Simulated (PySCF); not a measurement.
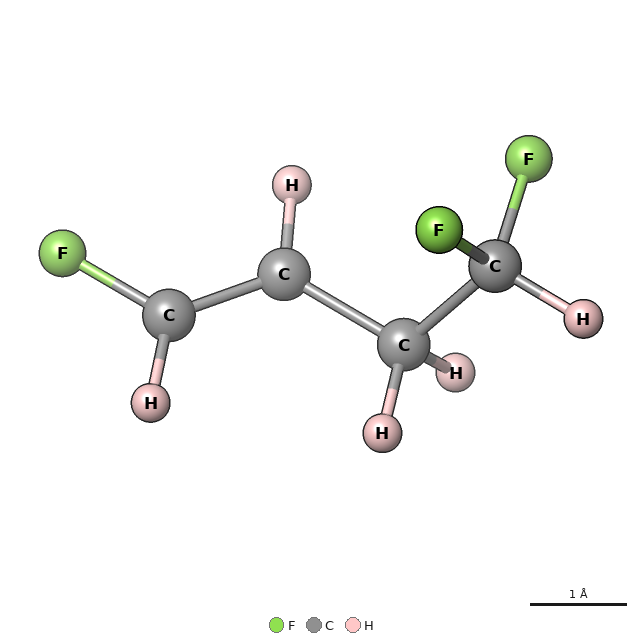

Depth is shown by fading: the farther an atom, the more it takes the colour of the background. The computed structure is the end point of a PBE0-D3(BJ)/def2-SVP optimisation. No frequency run is at hand to confirm it as a minimum. Masses are those of the most abundant isotopes; constants are for the rigid equilibrium geometry.

### Classify the rotor and give the rotational constants (MHz).

An asymmetric top (C1): A = 5550, B = 1220, C = 1178 MHz. Ray's parameter κ is −0.98, close to the prolate limit.

Cost: the PBE0-D3(BJ)/def2-SVP geometry optimisation behind this (12 atoms in its input) took 38 s of wall time on one thread of Arm Neoverse V2, with a peak memory of 0.51 GiB. The host was shared, so the time is rough.
